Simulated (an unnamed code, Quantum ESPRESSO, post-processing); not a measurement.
# SrO(001): dielectric constant from slabs in a field, part 5 of 7

Wanted: electronic and ionic screening from finite-field slabs, the first being SrO(001), 5 layers.

Quantum ESPRESSO 7.5; plane-wave DFT, PBE, GBRV ultrasoft pseudopotentials; geometry by the unnamed code with PAW datasets.

So far. Step 6 (Potential by pp.x, 5 layers): The slope in the vacuum is 0.100 eV/Å for an applied 0.10 V/Å, as it should be. Step 7 (Clamped-ion dielectric constant from the field inside …): ε = 0.0999 / 0.0263 = 3.80.

### Step 10. Relaxation with pw.x, 5 layers: ions relaxed in a field of 0.1 V/Å

Then it is relaxed in the field: cations and anions move against each other.

Contents of n5.r1.in:

```
&control
  prefix = 'n5.r1'
  outdir = './out'
  pseudo_dir = './pseudo'
  nstep = 30
  forc_conv_thr = 5e-05
  calculation = 'relax'
  tefield = .true.
  dipfield = .true.
  etot_conv_thr = 1e-07
/
&system
  ibrav = 0
  nat = 10
  ntyp = 2
  ecutwfc = 40
  ecutrho = 200
  occupations = 'fixed'
  edir = 3
  emaxpos = 0.97
  eopreg = 0.04
  eamp = 0.00194469
/
&electrons
  conv_thr = 1e-10
  mixing_beta = 0.5
  electron_maxstep = 120
/
&ions
/
ATOMIC_SPECIES
  Sr  87.6200  sr_pbe_v1.uspp.F.UPF
  O   15.9990  o_pbe_v1.2.uspp.F.UPF
CELL_PARAMETERS angstrom
  3.67695526220000 0.00000000000000 0.00000000000000
  0.00000000000000 3.67695526220000 0.00000000000000
  0.00000000000000 0.00000000000000 26.40000000000000
ATOMIC_POSITIONS crystal
  Sr  0.000000000000 0.000000000000 0.304703409101
  O   0.500000000000 0.500000000000 0.306844455462
  Sr  0.500000000000 0.500000000000 0.401541621985
  O   -0.000000000000 0.000000000000 0.400680111226
  Sr  -0.000000000000 -0.000000000000 0.499999998144
  O   0.500000000000 0.500000000000 0.500000000552
  Sr  0.500000000000 0.500000000000 0.598458381692
  O   0.000000000000 0.000000000000 0.599319885494
  Sr  -0.000000000000 0.000000000000 0.695296590385
  O   0.500000000000 0.500000000000 0.693155545960
K_POINTS automatic
  6 6 1 0 0 0
```

Command:

```
OMP_NUM_THREADS=1 mpirun -n 8 pw.x -nk 2 -in n5.r1.in > n5.r1.out
```

The program printed:

```text
[banner, memory and clock lines left out]
Program PWSCF v.7.5 starts
[citation notice left out]

[...]
bravais-lattice index     =            0
     lattice parameter (alat)  =       6.9484  a.u.
     unit-cell volume          =    2408.6695 (a.u.)^3
     number of atoms/cell      =           10
     number of atomic types    =            2
     number of electrons       =        80.00
     number of Kohn-Sham states=           40
     kinetic-energy cutoff     =      40.0000  Ry
     charge density cutoff     =     200.0000  Ry
     scf convergence threshold =      1.0E-10
     mixing beta               =       0.5000
     number of iterations used =            8  plain     mixing
     energy convergence thresh.=      1.0E-07
     force convergence thresh. =      5.0E-05
     Exchange-correlation= SLA  PW   PBE  PBE
                           (   1   4   3   4   0   0   0)
     nstep                     =           30

[...]
PseudoPot. # 1 for Sr read from file:
     ./pseudo/sr_pbe_v1.uspp.F.UPF
     Pseudo is Ultrasoft + core correction, Zval = 10.0
     Generated by new atomic code, or converted to UPF format
     Using radial grid of  883 points,  6 beta functions with:
                l(1) =   0
                l(2) =   0
                l(3) =   1
                l(4) =   1
                l(5) =   2
                l(6) =   2
     Q(r) pseudized with  6 coefficients,  rinner =    1.400   1.400   1.400
                                                       1.400   1.400

     PseudoPot. # 2 for O  read from file:
     ./pseudo/o_pbe_v1.2.uspp.F.UPF
     Pseudo is Ultrasoft + core correction, Zval =  6.0
     Generated by new atomic code, or converted to UPF format
     Using radial grid of  737 points,  5 beta functions with:
                l(1) =   0
                l(2) =   0
                l(3) =   1
                l(4) =   1
                l(5) =   2
     Q(r) pseudized with  8 coefficients,  rinner =    0.900   0.900   0.900
                                                       0.900   0.900

     atomic species   valence    mass     pseudopotential
     Sr               10.00    87.62000     Sr( 1.00)
     O                 6.00    15.99900     O ( 1.00)

     No symmetry found

[...]
number of k points=    20
[...]
Dense  grid:   115121 G-vectors     FFT dimensions: (  32,  32, 225)

     Smooth grid:    82233 G-vectors     FFT dimensions: (  27,  27, 216)

     Check: negative core charge=   -0.000002

     Initial potential from superposition of free atoms

     starting charge      79.8317, renormalised to      80.0000

     negative rho (up, down):  3.110E-01 0.000E+00

     Adding external electric field

     Computed dipole along edir(3) :
        Dipole                0.0000 Ry au,          0.0000 Debye
        Dipole field          0.0000 Ry au,

        E field amplitude [Ha a.u.]:  1.9447E-03
        Potential amp.        0.1863 Ry
        Total length         47.8932 bohr

     Starting wfcs are   85 randomized atomic wfcs

     Self-consistent Calculation

     iteration #  1     ecut=    40.00 Ry     beta= 0.50
     Davidson diagonalization with overlap
     ethr =  1.00E-02,  avg # of iterations =  1.0

     negative rho (up, down):  3.146E-01 0.000E+00

     Adding external electric field

     Computed dipole along edir(3) :
        Dipole                0.1178 Ry au,          0.2993 Debye
        Dipole field          0.0006 Ry au,

        E field amplitude [Ha a.u.]:  1.9447E-03
        Potential amp.        0.1274 Ry
        Total length         47.8932 bohr

     total energy              =    -511.73164591 Ry
     estimated scf accuracy    <       4.45221720 Ry

     iteration #  2     ecut=    40.00 Ry     beta= 0.50
[...]
negative rho (up, down):  3.185E-01 0.000E+00

[...]
Dipole                0.2118 Ry au,          0.5384 Debye
[...]
E field amplitude [Ha a.u.]:  1.9447E-03
[...]
total energy              =    -512.78914152 Ry
     estimated scf accuracy    <       3.71003661 Ry

     iteration #  3     ecut=    40.00 Ry     beta= 0.50
[...]
negative rho (up, down):  3.218E-01 0.000E+00

[...]
Dipole                0.0797 Ry au,          0.2025 Debye
[...]
E field amplitude [Ha a.u.]:  1.9447E-03
[...]
total energy              =    -513.38477028 Ry
     estimated scf accuracy    <       0.08095809 Ry

     iteration #  4     ecut=    40.00 Ry     beta= 0.50
[...]
negative rho (up, down):  3.249E-01 0.000E+00

[...]
Dipole                0.1256 Ry au,          0.3192 Debye
[...]
E field amplitude [Ha a.u.]:  1.9447E-03
[...]
total energy              =    -513.43556705 Ry
     estimated scf accuracy    <       0.13491036 Ry

     iteration #  5     ecut=    40.00 Ry     beta= 0.50
[...]
negative rho (up, down):  3.246E-01 0.000E+00

[...]
Dipole                0.1510 Ry au,          0.3837 Debye
[...]
E field amplitude [Ha a.u.]:  1.9447E-03
[...]
total energy              =    -513.43740288 Ry
     estimated scf accuracy    <       0.02848376 Ry

     iteration #  6     ecut=    40.00 Ry     beta= 0.50
[...]
negative rho (up, down):  3.250E-01 0.000E+00

[...]
Dipole                0.1479 Ry au,          0.3760 Debye
[...]
E field amplitude [Ha a.u.]:  1.9447E-03
[...]
total energy              =    -513.43863568 Ry
     estimated scf accuracy    <       0.00629683 Ry

[...]
iteration # 15     ecut=    40.00 Ry     beta= 0.50
[...]
negative rho (up, down):  3.254E-01 0.000E+00

[...]
Dipole                0.1505 Ry au,          0.3826 Debye
[...]
E field amplitude [Ha a.u.]:  1.9447E-03
[...]
total energy              =    -513.43956230 Ry
     estimated scf accuracy    <          2.0E-10 Ry

     iteration # 17     ecut=    40.00 Ry     beta= 0.50
[...]
negative rho (up, down):  3.254E-01 0.000E+00

[...]
Dipole                0.1505 Ry au,          0.3826 Debye
[...]
E field amplitude [Ha a.u.]:  1.9447E-03
[...]
total energy              =    -513.43956230 Ry
     estimated scf accuracy    <          1.3E-10 Ry

     iteration # 18     ecut=    40.00 Ry     beta= 0.50
[...]
negative rho (up, down):  3.254E-01 0.000E+00

[...]
Dipole                0.1505 Ry au,          0.3826 Debye
[...]
E field amplitude [Ha a.u.]:  1.9447E-03
[...]
End of self-consistent calculation

          k = 0.0000 0.0000 0.0000 ( 10189 PWs)   bands (ev):

   -30.9738 -30.7343 -30.5975 -30.3853 -30.2501 -13.9174 -13.7840 -13.5822
   -13.4307 -12.9495 -12.8447 -12.8053 -12.8053 -12.5762 -12.5762 -12.5312
   -12.5312 -12.4806 -12.2876 -12.2876 -12.1499 -12.1499 -12.0590 -11.8114
   -11.5731   0.7544   0.8147   1.2453   1.4120   1.6763   1.6763   1.7313
     1.7313   1.7707   1.8250   1.8250   1.9252   1.9252   2.1692   2.1692

          k = 0.0000 0.1667 0.0000 ( 10232 PWs)   bands (ev):

   -30.9634 -30.7237 -30.5847 -30.3773 -30.2418 -14.0931 -14.0021 -13.8246
   -13.7180 -13.4660 -13.0645 -12.7806 -12.7678 -12.5692 -12.5474 -12.5039
   -12.4050 -12.2979 -12.2735 -12.1376 -12.0698 -11.8001 -11.7397 -11.5821
   -11.4174   0.6393   0.6936   1.1439   1.1905   1.3093   1.3465   1.4211
     1.4359   1.4826   1.5449   1.5802   1.6434   1.6686   1.8132   1.9145

[...]
highest occupied level (ev):     2.1692

!    total energy              =    -513.43956230 Ry
     estimated scf accuracy    <          8.7E-12 Ry

     The total energy is the sum of the following terms:
     one-electron contribution =   -3822.58697287 Ry
     hartree contribution      =    1936.42783714 Ry
     xc contribution           =    -128.46240079 Ry
     ewald contribution        =    1501.18244148 Ry
     electric field correction =      -0.00046727 Ry

     convergence has been achieved in  18 iterations

     negative rho (up, down):  3.254E-01 0.000E+00

     Forces acting on atoms (cartesian axes, Ry/au):

     atom    1 type  1   force =     0.00000000    0.00000001    0.00202976
     atom    2 type  2   force =    -0.00000000    0.00000000   -0.00230892
     atom    3 type  1   force =    -0.00000001    0.00000001    0.00239176
     atom    4 type  2   force =    -0.00000000    0.00000000   -0.00231839
     atom    5 type  1   force =    -0.00000002   -0.00000002    0.00248602
     atom    6 type  2   force =     0.00000000   -0.00000000   -0.00249009
     atom    7 type  1   force =     0.00000001   -0.00000001    0.00234263
     atom    8 type  2   force =    -0.00000000    0.00000000   -0.00239824
     atom    9 type  1   force =     0.00000001    0.00000001    0.00226927
     atom   10 type  2   force =    -0.00000000    0.00000000   -0.00200380

     Total force =     0.007303     Total SCF correction =     0.000003

     BFGS Geometry Optimization
     Energy error            =      5.3E-05 Ry
     Gradient error          =      2.5E-03 Ry/Bohr

     number of scf cycles    =   1
     number of bfgs steps    =   0

     energy             new  =    -513.4395623045 Ry

     new trust radius        =       0.0024900864 bohr
     new conv_thr            =            1.0E-10 Ry

ATOMIC_POSITIONS (crystal)
Sr               0.0000000006        0.0000000011        0.3047440948
O                0.4999999997        0.5000000003        0.3067981741
Sr               0.4999999990        0.5000000010        0.4015895638
O               -0.0000000002        0.0000000004        0.4006336401
Sr              -0.0000000024       -0.0000000028        0.5000498293
O                0.5000000005        0.4999999999        0.4999500878
Sr               0.5000000019        0.4999999990        0.5985053388
O               -0.0000000000        0.0000000003        0.5992718138
Sr               0.0000000011        0.0000000008        0.6953420769
O                0.4999999998        0.5000000002        0.6931153806

[...]
NEW-OLD atomic charge density approx. for the potential

     Check: negative core charge=   -0.000002

     negative rho (up, down):  3.254E-01 0.000E+00

     Adding external electric field

     Computed dipole along edir(3) :
        Dipole                0.1509 Ry au,          0.3836 Debye
        Dipole field          0.0008 Ry au,

        E field amplitude [Ha a.u.]:  1.9447E-03
        Potential amp.        0.1109 Ry
        Total length         47.8932 bohr

[...]
!    total energy              =    -513.43960547 Ry
[...]
Total force =     0.004535     Total SCF correction =     0.000036
[...]
number of bfgs steps    =   1
[...]
energy             new  =    -513.4396054685 Ry
[...]
new trust radius        =       0.0027390951 bohr
[...]
!    total energy              =    -513.43962950 Ry
[...]
Total force =     0.001739     Total SCF correction =     0.000004
[...]
number of bfgs steps    =   2
[...]
energy             new  =    -513.4396294956 Ry
[...]
new trust radius        =       0.0020386903 bohr
[...]
!    total energy              =    -513.43963379 Ry
[...]
Total force =     0.000631     Total SCF correction =     0.000016
[...]
number of bfgs steps    =   3
[...]
energy             new  =    -513.4396337891 Ry
[...]
new trust radius        =       0.0004970640 bohr
[...]
!    total energy              =    -513.43963417 Ry
[...]
!    total energy              =    -513.43963526 Ry
[...]
Total force =     0.000159     Total SCF correction =     0.000002
[...]
number of bfgs steps    =  12
[...]
energy             new  =    -513.4396352625 Ry
[...]
new trust radius        =       0.0002938884 bohr
[...]
Self-consistent Calculation

     iteration #  1     ecut=    40.00 Ry     beta= 0.50
     Davidson diagonalization with overlap
     ethr =  1.00E-06,  avg # of iterations =  2.0

     Threshold (ethr) on eigenvalues was too large:
     Diagonalizing with lowered threshold

     Davidson diagonalization with overlap
     ethr =  3.27E-11,  avg # of iterations =  5.0

     negative rho (up, down):  3.254E-01 0.000E+00

     Adding external electric field

     Computed dipole along edir(3) :
        Dipole                0.1876 Ry au,          0.4769 Debye
        Dipole field          0.0010 Ry au,

        E field amplitude [Ha a.u.]:  1.9447E-03
        Potential amp.        0.0925 Ry
        Total length         47.8932 bohr

     total energy              =    -513.43963529 Ry
     estimated scf accuracy    <       0.00000003 Ry

[...]
iteration #  6     ecut=    40.00 Ry     beta= 0.50
[...]
negative rho (up, down):  3.254E-01 0.000E+00

[...]
Dipole                0.1876 Ry au,          0.4768 Debye
[...]
```

Numbers from this step:

| Item | Value |
| --- | --- |
| free energy | -6985.7021 eV |
| dipole along the normal | 0.09931 e·Å |
| valence top, on the run's zero | 2.062 eV |

Against the field-free geometry the cations move by +0.0033 Å and the anions by -0.0033 Å along the field, on average.

### Step 11. Potential by pp.x, 5 layers

Contents of n5.r1.pot.in:

```
&inputpp
  prefix = 'n5.r1'
  outdir = './out'
  filplot = 'n5.r1.pot.dat'
  plot_num = 11
/
```

Command:

```
OMP_NUM_THREADS=1 mpirun -n 8 pp.x -in n5.r1.pot.in > n5.r1.pot.out
```

Read from the output:

| Property | Result |
| --- | --- |
| slope of the potential above | 0.1003 eV/Å |
| upper vacuum line continued to the top atoms, over the valence top | 3.443 eV |
| slope of the potential below | 0.09966 eV/Å |
| lower vacuum line continued to the bottom atoms, over the valence top | 3.740 eV |

The slope in the vacuum is 0.100 eV/Å for an applied 0.10 V/Å, as it should be.

### Step 12. Relaxed-ion response of the slab in a field, 5 layers

This step gave:

```
change of slope in the vacuum : 0.09992 eV/Å
polarisability a cell         : 14.31 Å³
sheet polarisability 4πα/A    : 13.30 Å
change of slope inside        : 0.001900 eV/Å
dielectric constant           : 52.58
```

Running mean over one layer period, set to zero at the slab's centre. Change of the potential energy, second field less first against z:

```
z (Å)  change of the potential energy, second field less first (eV)
    0                                                        -0.131
    2                                                        -0.454
    4                                                        -0.254
    6                                                       -0.0698
    8                                                       -0.0156
   10                                                       -0.0213
   12                                                      -0.00102
   14                                                        8.7e-4
   16                                                        0.0181
   18                                                        0.0193
   20                                                        0.0367
   22                                                         0.219
   24                                                         0.417
   26                                                        0.0305
```

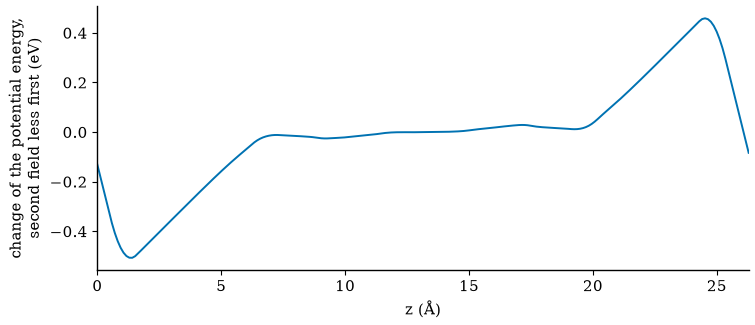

Change of the potential energy, second field less first, plotted against z.

With free ions the inner slope is small and wavy, so this ratio hangs on the window of the fit and is not taken as the result.

ε = 0.0999 / 0.0019 = 52.58.

(Continued in part 6 of 7.)

[Logs are printed without paths, hosts, clocks, repeated set-up lines and the standing remarks that a program may print on its own settings, such as how far it seeks lower states.]

[Hosts, paths, dates, database ids (printed as entryN), source tags and the programs' standing remarks are cut or masked in the printed files.]

[Maps of the electrostatic potential energy from the unnamed code leave out the sawtooth potential of an applied field or a dipole correction, so their vacuum need not be flat; planar profiles and work functions include it.]
